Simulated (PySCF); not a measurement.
# Two runs on C2F2O2

System: C2F2O2 (Oxalyl fluoride), SMILES O=C(F)C(=O)F.
Method of run A: TDDFT CAM-B3LYP/def2-SVPD, vertical, gas phase, core orbitals frozen in the response (PySCF 2.14.0).

The geometry comes from this level: PBE0-D3(BJ)/def2-SVP. Text and figures count atoms from 1; the logs count them from 0 in places.

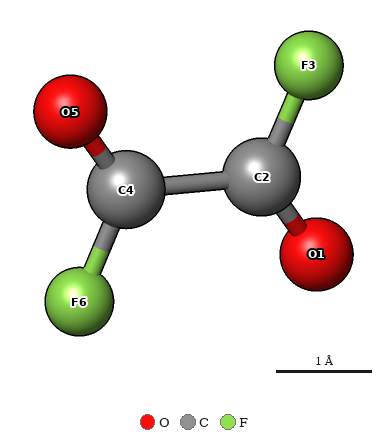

Fig. 1: The input geometry (ball-and-stick view, seen at a tilt; atoms are numbered from 1 in the order of the input).

The input, run A:
```
{"job": {"kind": "uv", "xc": "CAM-B3LYP", "basis": "def2-SVPD", "ip": true}, "charge": 0, "multiplicity": 1}
O     -1.360164    -0.864738    -0.659736
C     -0.755611    -0.025665    -0.095978
F     -1.306398     1.022232     0.479579
C      0.763248     0.016152     0.081648
O      1.368298     0.846763     0.657378
F      1.314501    -1.024179    -0.506884
```

The first line tells a small driver script what to run in PySCF; the rest is the geometry in Å.

Launched with:
```bash
OMP_NUM_THREADS=1 python <driver script> task.json out
```

Hardware: 1 CPU thread, shared host.

Output (run A):
```
coarse grid: 6520 points
cycle   1  E = -425.5074602625  dE =  1.392e+00  |g| = 1.299e+00  |ddm| = 3.046e+00
cycle   2  E = -424.8733817934  dE =  6.341e-01  |g| = 2.350e+00  |ddm| = 2.724e+00
cycle   3  E = -425.8401439992  dE = -9.668e-01  |g| = 1.636e-01  |ddm| = 1.743e+00
cycle   4  E = -425.8425646823  dE = -2.421e-03  |g| = 1.152e-01  |ddm| = 1.789e-01
cycle   5  E = -425.8446843161  dE = -2.120e-03  |g| = 1.204e-02  |ddm| = 7.406e-02
cycle   6  E = -425.8447178406  dE = -3.352e-05  |g| = 3.127e-03  |ddm| = 1.613e-02
cycle   7  E = -425.8447210184  dE = -3.178e-06  |g| = 7.124e-04  |ddm| = 6.691e-03
final grid: 68040 points
cycle   8  E = -425.9187365082  dE = -1.698e-05  |g| = 3.275e-03  |ddm| = 3.678e-02
cycle   9  E = -425.9187351438  dE =  1.364e-06  |g| = 4.437e-03  |ddm| = 5.070e-03
cycle  10  E = -425.9187382522  dE = -3.108e-06  |g| = 3.855e-04  |ddm| = 2.955e-03
cycle  11  E = -425.9187382730  dE = -2.082e-08  |g| = 2.446e-04  |ddm| = 4.321e-04
cycle  12  E = -425.9187382828  dE = -9.758e-09  |g| = 4.343e-05  |ddm| = 1.771e-04
cycle  13  E = -425.9187382833  dE = -4.839e-10  |g| = 8.357e-06  |ddm| = 4.993e-05
converged SCF energy = -425.9187382833

Static polarisability (au): isotropic 31.063, principal 21.346 31.497 40.346

Singlet excitations
state   eV       nm        f      main configurations
  1   4.4585    278.1   0.00022   H->L 0.97
  2   5.8943    210.3   0.00000   H-1->L 0.89, H->L+3 0.10
  3   7.4996    165.3   0.00046   H-4->L 0.97
  4   8.1343    152.4   0.22853   H-2->L 0.92
  5   8.2679    150.0   0.00003   H-3->L 0.94
  6   8.7705    141.4   0.00003   H-5->L 0.48, H->L+3 0.41
  7   9.0708    136.7   0.00000   H->L+1 0.93
  8   9.2336    134.3   0.00007   H-5->L 0.47, H->L+3 0.46
  9   9.9833    124.2   0.01169   H-6->L 0.94
 10  10.0885    122.9   0.11813   H->L+2 0.73, H-1->L+1 0.14

Triplet excitations (Tamm-Dancoff, eV): 3.8596 5.3584 5.5695 5.9906
Vertical ionisation energy (delta-SCF) = 12.6528 eV
Vertical electron affinity (delta-SCF) = 1.1173 eV
```

The input of run B differs as follows (lines with − go, lines with + come):
```diff
-"xc": "CAM-B3LYP"
+"xc": "wB97X-D"
```

What does this change do to the results?

The total energies belong to different methods, so their difference says nothing on which is more stable or more accurate. The HOMO goes from −11.36 to −11.77 eV. The LUMO goes from −2.26 to −1.55 eV. The functional changes from CAM-B3LYP to wB97X-D. The SCF takes 14 iterations against 13.

Output (run B):
```
coarse grid: 6520 points
cycle   1  E = -425.4987727471  dE =  1.391e+00  |g| = 1.310e+00  |ddm| = 3.047e+00
cycle   2  E = -425.0405285489  dE =  4.582e-01  |g| = 2.148e+00  |ddm| = 2.608e+00
cycle   3  E = -425.8413773752  dE = -8.008e-01  |g| = 1.391e-01  |ddm| = 1.602e+00
cycle   4  E = -425.8433827048  dE = -2.005e-03  |g| = 9.638e-02  |ddm| = 1.589e-01
cycle   5  E = -425.8448747213  dE = -1.492e-03  |g| = 1.298e-02  |ddm| = 6.660e-02
cycle   6  E = -425.8449191814  dE = -4.446e-05  |g| = 3.333e-03  |ddm| = 2.168e-02
cycle   7  E = -425.8449233760  dE = -4.195e-06  |g| = 6.745e-04  |ddm| = 8.544e-03
final grid: 68040 points
cycle   8  E = -425.9110090322  dE = -9.801e-05  |g| = 8.262e-03  |ddm| = 1.222e-01
cycle   9  E = -425.9110044224  dE =  4.610e-06  |g| = 1.042e-02  |ddm| = 2.015e-02
cycle  10  E = -425.9110217481  dE = -1.733e-05  |g| = 1.079e-03  |ddm| = 6.483e-03
cycle  11  E = -425.9110219386  dE = -1.906e-07  |g| = 6.256e-04  |ddm| = 1.676e-03
cycle  12  E = -425.9110220215  dE = -8.287e-08  |g| = 1.693e-04  |ddm| = 8.312e-04
cycle  13  E = -425.9110220286  dE = -7.095e-09  |g| = 2.776e-05  |ddm| = 2.363e-04
cycle  14  E = -425.9110220291  dE = -4.601e-10  |g| = 5.199e-06  |ddm| = 6.779e-05
converged SCF energy = -425.9110220291

Static polarisability (au): isotropic 31.066, principal 21.455 31.462 40.282

Singlet excitations
state   eV       nm        f      main configurations
  1   4.4545    278.3   0.00023   H->L 0.97
  2   5.9114    209.7   0.00000   H-1->L 0.91, H->L+2 0.09
  3   7.4628    166.1   0.00040   H-4->L 0.98
  4   8.1404    152.3   0.22672   H-2->L 0.93
  5   8.2638    150.0   0.00003   H-3->L 0.95
  6   8.7336    142.0   0.00004   H-5->L 0.45, H->L+2 0.45
  7   9.1818    135.0   0.00007   H-5->L 0.50, H->L+2 0.44
  8   9.3920    132.0   0.00000   H->L+1 0.93
  9   9.9752    124.3   0.01127   H-6->L 0.94
 10  10.3180    120.2   0.11372   H->L+3 0.74, H-1->L+1 0.13

Triplet excitations (Tamm-Dancoff, eV): 3.8899 5.4174 5.6701 6.0912
Vertical ionisation energy (delta-SCF) = 12.5229 eV
Vertical electron affinity (delta-SCF) = 0.9857 eV
```

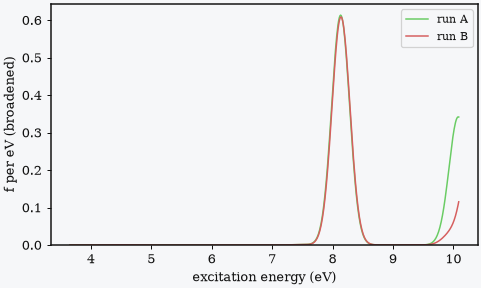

Fig. 2: Absorption of the two runs from their computed states, each broadened by a Gaussian of 0.35 eV full width; the range ends where the shorter list of states ends.

The two runs side by side:

| quantity | run A | run B |
| --- | --- | --- |
| outcome | converged | converged |
| total energy (hartree) | −425.918738 | −425.911022 |
| HOMO (eV) | −11.36 | −11.77 |
| LUMO (eV) | −2.26 | −1.55 |
| dipole moment (D) | 0.01 | 0.01 |
| lowest excitation (eV) | 4.46 | 4.45 |
| SCF iterations | 13 | 14 |
| strongest computed line (eV) | 8.13 | 8.14 |
| basis functions | 132 | 132 |
| wall time (shared host) | 21 s | 19 s |

Hardware used for the timed runs behind this: one thread of AMD EPYC 7R43. The machines were shared with other jobs.
